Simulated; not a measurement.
# Photoemission of OH on a BN sheet in every 6 sites

Wanted: the XPS lines and the band structure of OH on a BN sheet in every 6 sites.

Method: DFT, PBEsol, plane-wave PAW, default files, scalar-relativistic, in the first sound run; inputs show where later runs differ.

## 1. The structure

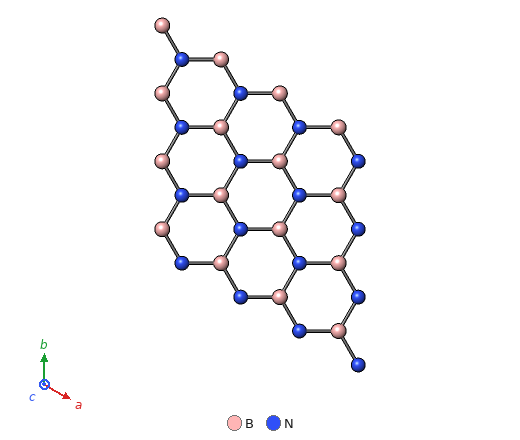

The cell as given, from above (boron pink, nitrogen blue). 4×4×1 cells are drawn.

The cell holds 2 atoms: 1 B and 1 N. Its edges and angles: a = 2.512 Å, b = 2.512 Å, c = 16.000 Å, α = 90.0°, β = 90.0°, γ = 120.0°. It derives from BN. Vacuum lies along c.

## 2. The plain sheet

The plain sheet, as typed and not relaxed, is the reference.

input.yaml reads:

```yaml
crystal:
  lattice:
    - [2.512, 0.0, 0.0]
    - [-1.256, 2.1754558143, 0.0]
    - [0.0, 0.0, 16.0]
  atoms:
    - { symbol: B, position: [0.3333333333, 0.6666666667, 0.5] }
    - { symbol: "N", position: [0.6666666667, 0.3333333333, 0.5] }
kpoints:
  mp_grid: { grid: [30, 30, 1] }
  band_path:
    path:
      - [0.3333333333333, 0.3333333333333, 0.0]
      - [0.0, 0.0, 0.0]
      - [0.5, 0.0, 0.0]
      - [0.3333333333333, 0.3333333333333, 0.0]
    npoints: 20
scf:
  occupations: { method: fermi_dirac, width: 0.03 }
  n_extra_bands: 8
hamiltonian:
  xc: pbesol
  pseudopotentials: { kind: paw }
output:
  forces: true
  write_potential: true
  volumetric_format: []
  efg: { contact_densities: true }
  dos:
    projected: true
    de: 0.05
    e_range: [-30, 12]
    method: { smearing: { sigma: 0.1, scheme: gaussian } }
  fatbands: true
```

On the command line:

```bash
> dft run input.yaml --threads 4 --pin off --max-ram 6144MiB --backend cpu --events-out ev --progress --plain --runs-dir out
```

Numbers of over 12 decimals in the logs are rounded to 6 here.

Output:

```text
scf.n_extra_bands = 8 over 4 filled bands (N_el = 8.0): the run solves 12 bands
Engine: dft, aarch64-unknown-linux-gnu
Pseudopotentials: kind: paw
Pseudopotential: B, paw, valence charge 3, recommended cutoff 420 eV (normal), B.paw
Pseudopotential: N, paw, valence charge 5, recommended cutoff 420 eV (normal), N.paw
Functional definition: PBEsol
  exchange = pbesol_x
  correlation = pbesol_c
Crystal: 2 atoms, lattice volume = 87.436 Å³
Basis set: ecut = 420 eV, 1727 PW (Γ), exchange–correlation on 36×36×216 points (8 copies of the dense FFT grid, shifted against one another)
Bands: 12, of which v1, the nominal top of the filled ones, is band 4 counted from 1 (3 counted from 0)
Symmetry: 12 space group operations
Space group: P-6m2 (ITA 187), of the structure as read, at distance tolerance 4.4e-5 Å
k-points: 91 of 900 (time reversal used)
Non-local potential: B, projectors of the file, l = 0: 2, l = 1: 2, l = 2: 1
Non-local potential: N, projectors of the file, l = 0: 2, l = 1: 2, l = 2: 1
PAW form: soft (Blöchl's): semilocal exchange-correlation on the pseudo side does not see the compensation charge
PAW frozen core: B, regenerated for the run's functional, and the local potential with it (the file was generated under x = pbe(κ = 0.804, μ = 0.219515), c = pbe(β = 0.066725))
PAW frozen core: N, regenerated for the run's functional, and the local potential with it (the file was generated under x = pbe(κ = 0.804, μ = 0.219515), c = pbe(β = 0.066725))
PAW one-centre angular grid: B, 110 points (default); XC on 64 Gauss nodes
PAW one-centre angular grid: N, 110 points (default); XC on 64 Gauss nodes
Initial density: superposition of atomic densities (neutral atoms: chi_scale 0, normalization atom), corrected by the library's trained network
Initial wavefunctions: pseudopotential atomic-orbital guess
Functional: x = pbesol(κ = 0.804, μ = 0.123457), c = pbesol(β = 0.046)
SCF iter   1: F=—  HF=-533.768684 eV  |F-HF|=—  |Δ(HF+E_count)|=         —  Δρ=4.55e-3  dr2=1.33e-2  ethr=1.77e-3  ⟨swp⟩=6.0  Hψ=7008  notcnv=0  defer=18
preconditioner: auto → none  [insulator: Δε(μ)=4.501 eV  Ē_g=17.804 eV  σ=0.030 eV  W_gap=1.00  n_scr=8 (ndim 8)  ℏωp=11.2 eV  f_vac=0.747  D(μ)=0.00/eV (n_scr^D=0)  ε∞_Penn≈1.4]
SCF iter   2: F=—  HF=-533.767319 eV  |F-HF|=—  |Δ(HF+E_count)|=   1.36e-3  Δρ=1.64e-3  dr2=1.70e-3  ethr=1.66e-4  ⟨swp⟩=2.6  Hψ=2673  notcnv=0  defer=191
SCF iter   3: F=—  HF=-533.767093 eV  |F-HF|=—  |Δ(HF+E_count)|=   2.26e-4  Δρ=6.51e-4  dr2=1.64e-4  ethr=2.12e-5  ⟨swp⟩=2.0  Hψ=1669  notcnv=0  defer=191
SCF iter   4: F=—  HF=-533.767225 eV  |F-HF|=—  |Δ(HF+E_count)|=   1.32e-4  Δρ=5.56e-5  dr2=2.02e-6  ethr=2.05e-6  ⟨swp⟩=2.9  Hψ=1659  notcnv=0  defer=191
SCF iter   5: F=—  HF=-533.767235 eV  |F-HF|=—  |Δ(HF+E_count)|=   9.32e-6  Δρ=1.10e-5  dr2=7.01e-8  ethr=2.52e-8  ⟨swp⟩=2.2  Hψ=1607  notcnv=0  defer=191
SCF iter   6: F=-533.767235 eV  HF=-533.767235 eV  |F-HF|=2.82e-9  |Δ(HF+E_count)|=   5.34e-7  Δρ=1.43e-6  dr2=8.20e-10  ethr=8.76e-10  ⟨swp⟩=12.6  Hψ=8431  notcnv=0
SCF 1 converged in 6 iterations: F = -533.767235 eV  dr2 = 8.20e-10
  greatest PAW one-centre occupation: 0.794 electrons in one spin orbital (limit 2), on the N atom at site 1 (counted from 0), in its partial waves of l = 0
NSCF: frozen V_eff on 61 k-points
WARN: The output density's exchange-correlation potential varies sharply where the density is thin. Do not read a vacuum level from v_tot or v_xc, or from such a field of the output density. On a cell that repeats whose density bears no net charge and no dipole along the vacuum's axis use v_es (v_loc + v_h of the components); under efield.dipole_correction with no amplitude use v_es + v_field, which holds any externa [...]
SCF converged after 6 iterations
Free energy (F): -533.767235 eV
Harris-Foulkes:  -533.767235 eV  (|F-HF|=2.82e-9)
Internal energy: -533.767235 eV  (E = F + TS)
E sigma→0 (E₀):  -533.767235 eV
Fermi energy:    -1.412793 eV
--- Per-component energies (eV) ---
  E_band       = -86.537746
  E_kinetic    = 182.213138
  E_local      = -2516.889471  (includes V_loc(G=0)·N_el)
  E_nonlocal   = 57.876841
  E_hartree    = 1163.267637
  E_xc         = -91.002380
  E_vxc        = -113.365351  (∫ρ·V_xc dr)
  E_paw        = -198.869921  (= ΣΔE_a)
  E_vpaw       = -22.907733  (= ΣTr[D̂ρ^β])
  E_aug_tail   = 0.000097  (compensation charges beyond the density's cutoff)
  E_ewald      = 869.594014
  E_core_change = 0.042810  (= ΣΔE_core)
  E_smearing   = -0.000000  (= −TS)
  E_closure    = 0.000000  (closes the sum)
  Σ components = -533.767235   (vs F -533.767235, Δ=0.00e0)
--- Forces (eV/Å), atoms counted from 1 ---
  atom   1  B      0.00000000    -0.00000000     0.00000000
  atom   2  N      0.00000000     0.00000000     0.00000000
  max |Σ_I F_I| component: 5.46e-16 eV/Å
--- PAW observables at the nuclei: V_zz in 10²¹ V/m², potentials from the cell's mean, atoms counted from 1 ---
  atom   1  B  V_zz =    +2.747624   η = 0.0000   by run symmetry: allowed
            electrostatic potential = -313.551770 V   contact ρ = 482.079683 e/Å³
  atom   2  N  V_zz =    -0.181841   η = 0.0000   by run symmetry: allowed
            electrostatic potential = -503.190933 V   contact ρ = 1401.123511 e/Å³
--- Band table (eV; the first three rows and the last of 91) ---
  k-point 0: bands = [-21.2862, -8.9550, -5.0417, -5.0417, 1.1064, 2.0963, 2.5039, 4.1001, ... 4 higher]
  k-point 1: bands = [-21.2647, -8.9263, -5.1347, -5.0848, 1.1436, 2.1298, 2.5396, 4.1320, ... 4 higher]
  k-point 2: bands = [-21.2008, -8.8403, -5.4056, -5.2101, 1.2539, 2.2302, 2.6465, 4.2270, ... 4 higher]
  k-point 90: bands = [-17.6185, -11.6242, -10.8474, -3.7141, 0.9038, 8.5464, 9.5798, 10.8627, ... 4 higher]
```

Elapsed: 4.3 s, on 4 threads of Arm Neoverse V1, shared host; peak memory 0.46 GiB.

This step gave:

| Quantity | Value |
| --- | --- |
| free energy | -533.7672 eV |
| Fermi energy | -1.413 eV |
| symmetry operations | 12 |
| gap on the k-mesh | 4.618 eV |
| zero of energy | valence-band maximum |
| share of occupied states in no projected shell | 0.0064 of the occupied states in the window |
| gap on the path | 4.618 eV |
| least direct gap on the path | 4.618 eV |
| valence top on path | 0 eV |
| ionisation potential, upper face | 5.905 eV |
| upper vacuum level less the lowest empty level (Kohn–Sham affinity) | 1.288 eV |
| ionisation potential, lower face | 5.905 eV |

Electronic bands along the path, in eV, zero at the valence-band maximum; v1 is the highest filled band, c1 the lowest empty one:

```
point     v3     v2     v1    c1     c2
    K  -7.91  -7.13   0.00  4.62  12.26
    Γ  -5.24  -1.33  -1.33  4.82   5.81
    M  -8.87  -4.12  -0.91  4.73   9.62
    K  -7.91  -7.13   0.00  4.62  12.26
```

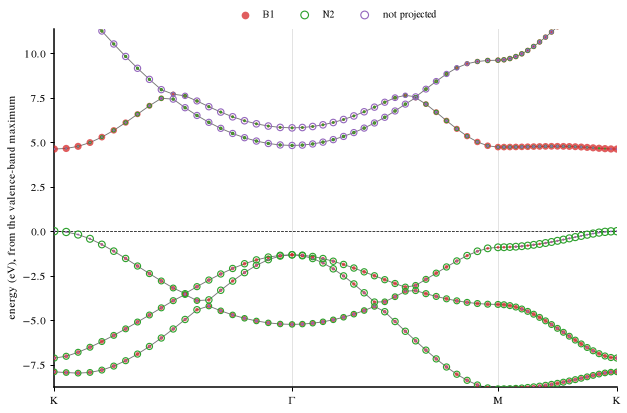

Electronic bands along the path; dots are coloured as in the legend, and their area grows with the weight.

From the valence-band maximum. The planar mean, electrostatic potential by z:

```
z (Å)  planar mean, electrostatic potential (eV)
    0                                       5.91
    2                                       5.91
    4                                       5.91
    6                                       5.83
    8                                      -23.3
   10                                       5.83
   12                                       5.91
   14                                       5.91
```

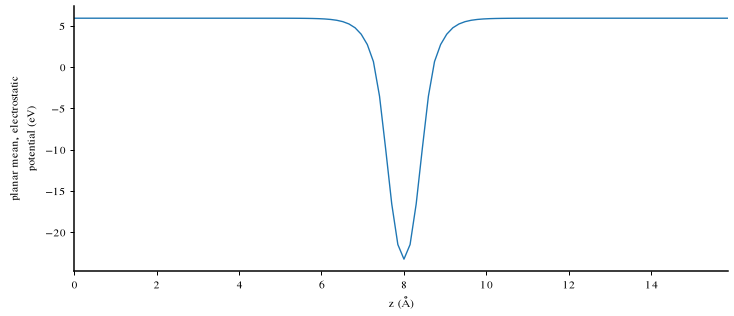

Planar mean, electrostatic potential, plotted against z.

The spectra weight each projected shell by its atomic cross section (Dirac–Hartree–Slater) and angular factor, for unpolarised light with the analyser at 54.7° from the beam. Broadening, on top of any smearing of the DOS itself: a Gaussian of 0.15 eV and a Lorentzian of 0.05 eV plus 0.08 times the binding energy (full widths), Fermi edge at 20 K. Each atom is damped by exp[−depth/(λ cos θ)], θ = 75° from the normal, λ from the universal curve. Curves are cut 10 eV under the photon energy, above any shell that the free atom's threshold puts out of reach, or at the lower edge of the window: 11.2 eV at 21.2 eV, 19.3 eV at 40.8 eV, 19.3 eV at 100 eV, 19.3 eV at 1486.7 eV and 19.3 eV at 5414.7 eV. Dipole terms alone, which is rough above 3 keV; no background, satellites or final-state effects.

How the area divides among the shells (%):

```
shell  21.2 eV  40.8 eV  100 eV  1486.7 eV  5414.7 eV
 B 2s      1.9      4.2     6.7       10.2        9.6
 B 2p     14.5      9.8     4.9        0.5        0.1
 N 2s      0.0      8.3    24.1       75.9       86.1
 N 2p     83.6     77.7    64.3       13.4        4.2
```

[end of part 1 of 5]

[Logs are printed without paths, hosts, clocks, repeated set-up lines and the standing remarks that a program may print on its own settings, such as how far it seeks lower states.]

[Hosts, paths, dates, database ids (printed as entryN), source tags and the programs' standing remarks are cut or masked in the printed files.]

[Maps of the electrostatic potential energy from the program leave out the sawtooth potential of an applied field or a dipole correction, so their vacuum need not be flat; work functions include it.]
